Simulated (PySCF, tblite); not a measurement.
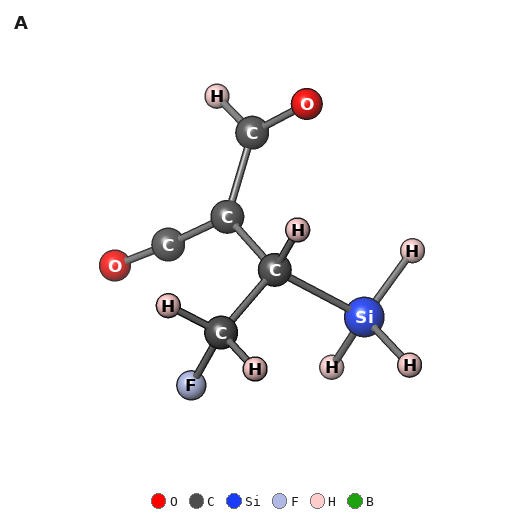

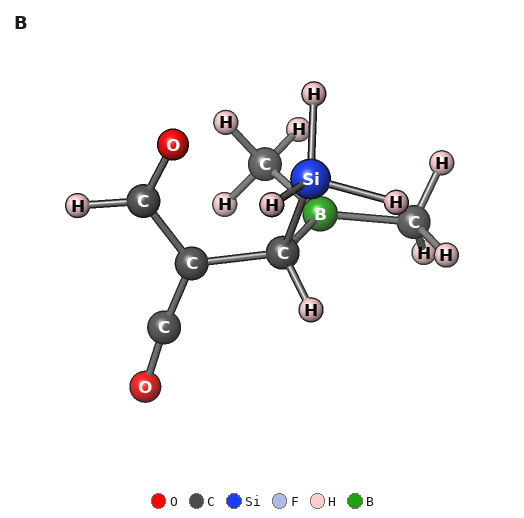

Two related species, optimised with GFN2-xTB; properties computed with PySCF 2.14.0. Both: charge 0, singlet.

Question. Identify both.

Answer. A is C5H7FO2Si (O=C=C(C=O)[C@H]([SiH3])CF), B is C6H11BO2Si (CB(C)[C@@H]([SiH3])C(=C=O)C=O).

Compare them. With PBE0/pcSseg-1: dipole moment (D), HOMO–LUMO gap (eV), HOMO energy (Kohn–Sham orbital) (eV), shielding of Si (ppm), Hirshfeld charge of Si (e), IAO charge of Si (e). With GFN2-xTB: mean Si–C length (Å), mean Si–H length (Å).

```json
{"quantity": "dipole moment (D)", "A": "1.02", "B": "2.43"}
{"quantity": "HOMO–LUMO gap (eV)", "A": "5.63", "B": "5.36"}
{"quantity": "HOMO energy (Kohn–Sham orbital) (eV)", "A": "−7.38", "B": "−7.33"}
{"quantity": "shielding of Si (ppm)", "A": "417.1", "B": "432.5"}
{"quantity": "Hirshfeld charge of Si (e)", "A": "0.31", "B": "0.28"}
{"quantity": "IAO charge of Si (e)", "A": "0.60", "B": "0.64"}
{"quantity": "mean Si–C length (Å)", "A": "1.924", "B": "1.954"}
{"quantity": "mean Si–H length (Å)", "A": "1.461", "B": "1.466"}
```

Each is one conformer, and GFN2-xTB frequency runs at these geometries show minima.

The geometry is semi-empirical. Around B, Si such bond lengths and angles can be off by a tenth of an ångström or more and by several degrees, and values that hang on the shape move with them.

Wall time of the runs with 16 to 21 atoms in the input: PBE0/pcSseg-1 NMR shielding in PySCF (2 runs), 34 to 54 s each. They ran on one thread of Arm Neoverse V2. The times give a sense of scale. The hosts were shared with other jobs, which can slow a run.
